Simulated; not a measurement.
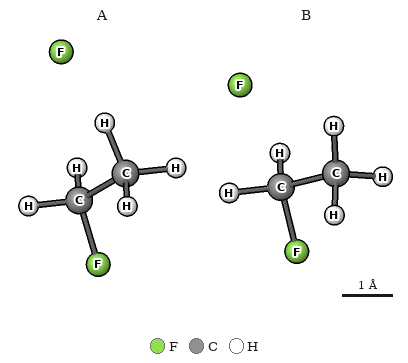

Two geometries of C2H5F2 (charge −1) (started from a transition state, displaced along its imaginary mode), drawn at one scale. One is the start of a relaxation, the other its converged end. The picture is a ball-and-stick view, seen from a free direction.

Method: RKS PBE0-D4/def2-TZVPD. Settings: force threshold 0.005 eV/Å; at most 200 steps.

Which geometry has the lower energy?

Answer. Structure A is the relaxed one. The largest move after the best rigid fit is that of an F atom, 1.15 Å. By element the largest moves are F 1.15 Å, H 0.62 Å, C 0.30 Å. Among the contacts that change: C–H 1.091 → 1.134 Å, C–H 1.126 → 1.093 Å, C–C 1.515 → 1.489 Å, C–F 1.433 → 1.421 Å. Among the angles between lasting bonds that change: C–C–H 117.1° → 105.9°, F–C–C 104.3° → 113.1°, C–C–H 105.6° → 111.0°. The energy falls by 0.409 eV in 11 geometry steps. Largest force component: 1.4 eV/Å at the start, 0.0036 eV/Å at the end.

Cost: the PBE0-D4/def2-TZVPD run behind this (9 atoms in its input) took 23 s of wall time on 4 threads (processor not recorded). The program was a development build.
